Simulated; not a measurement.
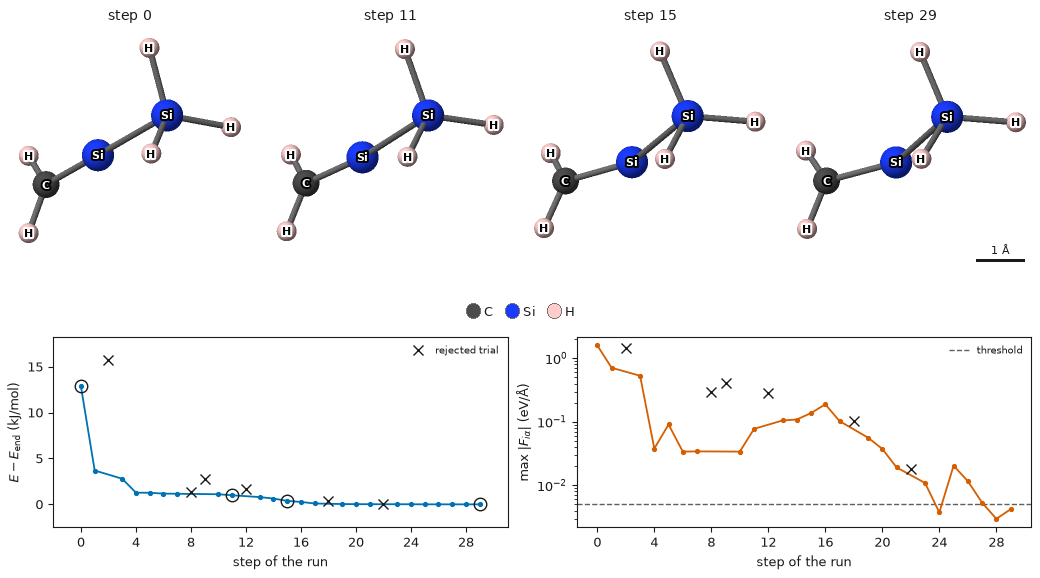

Frames of a relaxation of CH₅Si₂ (charge +1), marked on the history of the run. The picture is a ball-and-stick view, seen from a free direction.

Level of theory: RKS PBE0-D4/def2-TZVP. Set-up: force threshold 0.005 eV/Å; at most 200 steps.

What happens along the run?

A Si atom moves most after the best rigid fit: 0.52 Å. Largest moves by element: Si 0.52 Å, H 0.30 Å, C 0.17 Å. Some distances before and after: C–Si 1.747 → 1.687 Å, Si–Si 2.351 → 2.388 Å, H–Si 1.470 → 1.479 Å, C–H 1.084 → 1.091 Å. Among the angles between lasting bonds that change: C–Si–Si 179.5° → 146.6°, Si–Si–H 103.4° → 99.6°. After 23 accepted moves (29 points after the start) the energy has fallen by 12.9 kJ/mol. Largest force component: 1.6 eV/Å at the start, 0.0042 eV/Å at the end. The line search rejected the trial steps at points 2, 8, 9, 12, 18, 22 of the run, counted from 0. The forces were under the threshold at step 24 (counted from 0), but the run went on from there. Cost: 73 s on 2 threads of Arm Neoverse V1, with other jobs on the host. From step 0 to 11: a Si atom moves most (0.15 Å), energy −11.9 kJ/mol. From step 11 to 15: a Si atom moves most (0.26 Å), energy −0.61 kJ/mol. From step 15 to 29: an H atom moves most (0.16 Å), energy −0.38 kJ/mol.

```
step  E − E(0), kJ/mol  largest force component, eV/Å      note
   0              0.00                         1.5954          
   1             -9.16                         0.7102          
   2              2.90                         1.4390  rejected
   3            -10.06                         0.5308          
   4            -11.58                         0.0379          
   5            -11.59                         0.0907          
   6            -11.68                         0.0339          
   7            -11.70                         0.0342          
   8            -11.47                         0.2994  rejected
   9            -10.10                         0.4053  rejected
  10            -11.75                         0.0340          
  11            -11.86                         0.0775          
  12            -11.22                         0.2887  rejected
  13            -12.06                         0.1050          
  14            -12.22                         0.1088          
  15            -12.47                         0.1376          
  16            -12.59                         0.1887          
  17            -12.76                         0.1025          
  18            -12.51                         0.1039  rejected
  19            -12.82                         0.0563          
  20            -12.83                         0.0374          
  21            -12.84                         0.0192          
  22            -12.83                         0.0183  rejected
  23            -12.84                         0.0109          
  24            -12.84                         0.0037          
  25            -12.85                         0.0204          
  26            -12.85                         0.0116          
  27            -12.85                         0.0053          
  28            -12.85                         0.0030          
  29            -12.85                         0.0042
```
